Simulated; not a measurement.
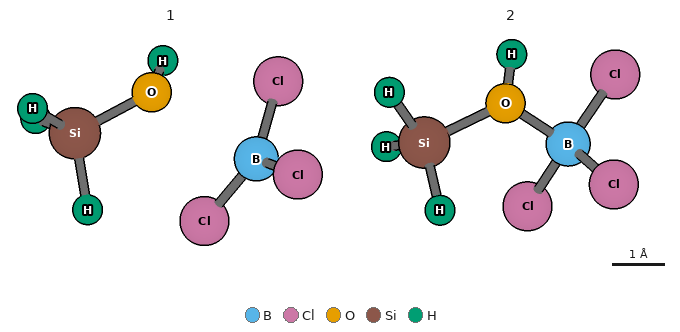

Two geometries of BSiH₄OCl₃, drawn at one scale. One is the start of a relaxation, the other its converged end. A ball-and-stick model, seen at a tilt.

These are results of RKS LDA/def2-SVP, not measurements. (no spin polarisation; force threshold 0.03 eV/Å; at most 50 steps)

Which geometry has the lower energy?

Structure 2 is the relaxed one. The run was meant to prepare an end point of a later path (reaction) calculation, from a guessed geometry; whether the relaxed structure still is that end point isn't judged here. Over 14 geometry steps the energy falls by 15.2 kcal/mol. The largest force component goes from 1.2 to 0.022 eV/Å. The forces were under the threshold at step 12 (counted from 0), but the run went on from there. The largest move after the best rigid fit is that of the B atom, 0.63 Å. By element the largest moves are B 0.63 Å, H 0.59 Å, Cl 0.50 Å, O 0.43 Å, Si 0.27 Å. Among the contacts that change: B–O 2.600 → 1.570 Å, B–Si 3.678 → 2.893 Å, Cl–Si 3.507 → 3.052 Å, B–Cl 1.738 → 1.828 Å. New bonds form, among them: B–O (2.60 → 1.57 Å). Bond angles that change, for instance: Cl–B–Cl 121.9° → 113.2°, O–Si–H 109.4° → 101.2°, H–Si–H 109.8° → 115.8°. Among other motions, groups turn about O–Si by about 60°. Cost: 13 s on 4 threads of Arm Neoverse V2 (shared host), peak memory 0.18 GiB.

Limits of the set-up: the start holds two separate molecules, 2.6 Å apart at their closest, whose relative position is a soft coordinate and is computed without a dispersion correction.
